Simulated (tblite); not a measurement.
C₂H₄NOSi (charge −1): saddle-point search

System: C₂H₄NOSi, charge −1, SMILES CO[SiH-]C#N.
Method: GFN2-xTB saddle search (eigenvector following) and harmonic vibrations, gas phase (tblite 0.8.0).

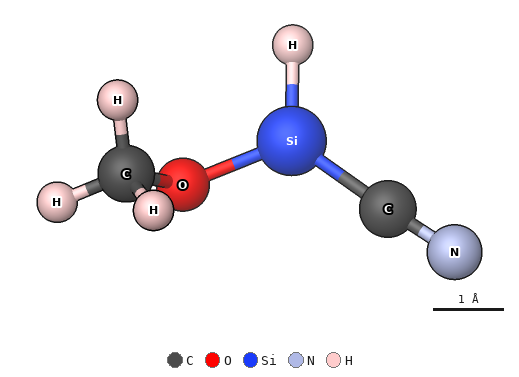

**Figure 1.** The structure as given in the input (ball-and-stick view, seen at a tilt). Bond lengths as drawn: C–H 1.10 Å, C–N 1.18 Å, C–O 1.37 Å, C–Si 1.77 Å, H–Si 1.44 Å and O–Si 1.69 Å.

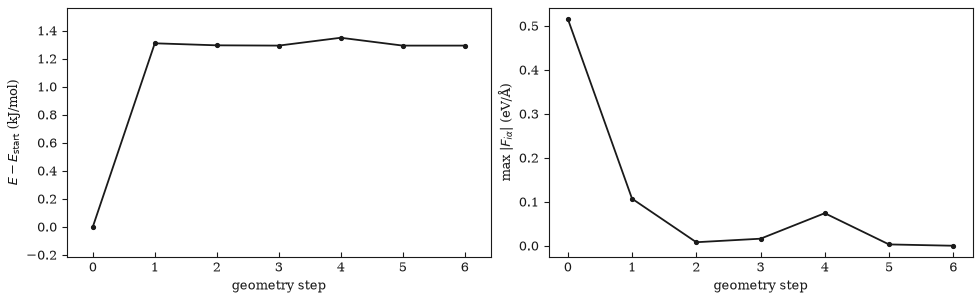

**Figure 2.** Progress of the saddle-point search, step by step (steps are counted from 0).

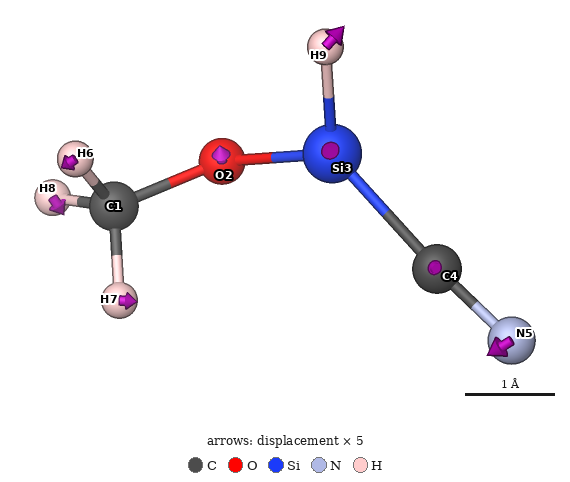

**Figure 3.** The starting structure with the displacements as pink arrows, magnified 5 times (ball-and-stick view, seen at a tilt). The two geometries are laid on each other by the best rigid fit. The atom that moves furthest after the best rigid fit is N5 (0.070 Å). Largest moves by element: N 0.070 Å, H 0.066 Å, O 0.048 Å, Si 0.048 Å, C 0.032 Å. Over 6 geometry steps the energy rises by 1.29 kJ/mol. The largest force component goes from 0.52 to under 0.0001 eV/Å. (Atoms are counted from 1 in the order of the input.)

These pictures come from the run below.

### The input
```
{"job": {"xc": "GFN2-xTB", "basis": "xTB", "kind": "saddle"}, "charge": -1, "multiplicity": 1}
C     -1.443164    -0.522058     0.097373
O     -0.479392    -0.229750    -0.837402
Si     0.830449     0.747667    -0.420949
C      2.353185     0.053142     0.157868
N      3.402656    -0.356502     0.494229
H     -1.895335     0.386166     0.529008
H     -1.039878    -1.117146     0.930670
H     -2.242713    -1.102876    -0.385144
H      0.514192     2.141358    -0.565652
```

The first line tells a small driver script what to run in tblite; the rest is the geometry in Å.

Launched with:
```bash
OMP_NUM_THREADS=1 python <driver script> task.json out
```

### What the program printed
```
step      E/eV     max force
  0    -411.89756   0.5473
  1    -411.88399   0.1228
  2    -411.88414   0.0086
  3    -411.88416   0.0188
  4    -411.88358   0.1010
  5    -411.88416   0.0044
  6    -411.88416   0.0000
lowest wavenumbers (cm-1): -673.0 55.8 115.1 182.0 288.4 370.1
```

### Trajectory as extended XYZ (Å, eV, eV/Å), 7 frames, from step=0 to step=6
```
9
Properties=species:S:1:pos:R:3:forces:R:3 step=0 energy=-411.89756
C    -1.4432   -0.5221    0.0974    0.0080  -0.0010  -0.0020
O    -0.4794   -0.2298   -0.8374   -0.0410   0.0140   0.1650
Si    0.8304    0.7477   -0.4209    0.1820  -0.0110  -0.5160
C     2.3532    0.0531    0.1579   -0.0730  -0.0020   0.1730
N     3.4027   -0.3565    0.4942   -0.0080   0.0040  -0.0090
H    -1.8953    0.3862    0.5290   -0.0020  -0.0190  -0.0170
H    -1.0399   -1.1171    0.9307   -0.0170  -0.0030  -0.0110
H    -2.2427   -1.1029   -0.3851    0.0060   0.0040   0.0260
H     0.5142    2.1414   -0.5657   -0.0550   0.0140   0.1900
9
Properties=species:S:1:pos:R:3:forces:R:3 step=1 energy=-411.88399
C    -1.4341   -0.5252    0.0998   -0.0050   0.0010  -0.0080
O    -0.4868   -0.1906   -0.8348   -0.0220   0.0010   0.0230
Si    0.8212    0.7839   -0.3899    0.0220   0.0050   0.0160
C     2.3399    0.0379    0.1328    0.0830  -0.0360   0.0270
N     3.3649   -0.4010    0.5094   -0.1070   0.0460  -0.0390
H    -1.9278    0.3633    0.5286    0.0140  -0.0260  -0.0100
H    -1.0058   -1.1002    0.9344   -0.0080   0.0120  -0.0120
H    -2.2084   -1.1434   -0.3791    0.0230   0.0180   0.0080
H     0.5368    2.1753   -0.6013    0.0020  -0.0210  -0.0050
9
Properties=species:S:1:pos:R:3:forces:R:3 step=2 energy=-411.88414
C    -1.4341   -0.5254    0.1004    0.0030   0.0020  -0.0010
O    -0.4881   -0.1886   -0.8337   -0.0020   0.0000   0.0020
Si    0.8221    0.7835   -0.3917   -0.0030   0.0080  -0.0010
C     2.3389    0.0382    0.1353   -0.0010   0.0030  -0.0050
N     3.3638   -0.3984    0.5108    0.0040  -0.0040   0.0050
H    -1.9252    0.3609    0.5341    0.0000   0.0010   0.0000
H    -1.0064   -1.1048    0.9315    0.0020  -0.0010   0.0010
H    -2.2092   -1.1392   -0.3805   -0.0030  -0.0020  -0.0020
H     0.5383    2.1738   -0.6063    0.0010  -0.0060   0.0010
9
Properties=species:S:1:pos:R:3:forces:R:3 step=3 energy=-411.88416
C    -1.4332   -0.5256    0.1008    0.0010   0.0000   0.0000
O    -0.4894   -0.1860   -0.8345   -0.0020  -0.0010   0.0010
Si    0.8219    0.7853   -0.3936    0.0010  -0.0010   0.0000
C     2.3374    0.0386    0.1354    0.0150  -0.0080   0.0080
N     3.3602   -0.4010    0.5142   -0.0160   0.0070  -0.0070
H    -1.9242    0.3593    0.5375    0.0010   0.0000   0.0000
H    -1.0031   -1.1066    0.9298    0.0000   0.0010  -0.0010
H    -2.2087   -1.1392   -0.3800    0.0000   0.0000   0.0000
H     0.5390    2.1751   -0.6096    0.0000   0.0020   0.0000
9
Properties=species:S:1:pos:R:3:forces:R:3 step=4 energy=-411.88358
C    -1.4221   -0.5276    0.1034    0.0120   0.0040  -0.0030
O    -0.5059   -0.1520   -0.8473   -0.0290  -0.0160   0.0350
Si    0.8170    0.8043   -0.4064    0.0080   0.0110  -0.0010
C     2.3122    0.0310    0.1445   -0.0740   0.0510  -0.0460
N     3.3198   -0.4283    0.5371    0.0670  -0.0340   0.0340
H    -1.9259    0.3398    0.5622    0.0170  -0.0190  -0.0080
H    -0.9587   -1.1088    0.9149   -0.0190   0.0180  -0.0200
H    -2.1927   -1.1549   -0.3687    0.0130   0.0120   0.0000
H     0.5562    2.1965   -0.6397    0.0050  -0.0290   0.0090
9
Properties=species:S:1:pos:R:3:forces:R:3 step=5 energy=-411.88416
C    -1.4317   -0.5259    0.1012   -0.0010  -0.0010   0.0010
O    -0.4913   -0.1825   -0.8359    0.0030   0.0010  -0.0030
Si    0.8212    0.7875   -0.3954   -0.0020   0.0000   0.0000
C     2.3344    0.0382    0.1366    0.0010  -0.0010   0.0010
N     3.3551   -0.4038    0.5176    0.0010   0.0000   0.0000
H    -1.9227    0.3570    0.5416   -0.0020   0.0020   0.0010
H    -0.9982   -1.1082    0.9273    0.0010  -0.0020   0.0020
H    -2.2075   -1.1396   -0.3789   -0.0010  -0.0010   0.0000
H     0.5406    2.1774   -0.6140    0.0000   0.0010   0.0000
9
Properties=species:S:1:pos:R:3:forces:R:3 step=6 energy=-411.88416
C    -1.4319   -0.5260    0.1012    0.0000   0.0000   0.0000
O    -0.4911   -0.1829   -0.8359    0.0000   0.0000   0.0000
Si    0.8213    0.7872   -0.3953    0.0000   0.0000   0.0000
C     2.3347    0.0382    0.1367    0.0000   0.0000   0.0000
N     3.3558   -0.4030    0.5175    0.0000   0.0000   0.0000
H    -1.9224    0.3572    0.5418    0.0000   0.0000   0.0000
H    -0.9987   -1.1088    0.9271    0.0000   0.0000   0.0000
H    -2.2083   -1.1390   -0.3791    0.0000   0.0000   0.0000
H     0.5406    2.1770   -0.6140    0.0000   0.0000   0.0000
```

### Summary

| quantity | value |
| --- | --- |
| outcome | converged |
| total energy | −411.8842 eV |
| point group | C1 |
| hardware | 1 CPU thread, shared host |
| wall time | 1.2 s |
| peak memory | 0.19 GiB |

Hardware: one thread of Arm Neoverse V1. The machine was shared with other jobs.
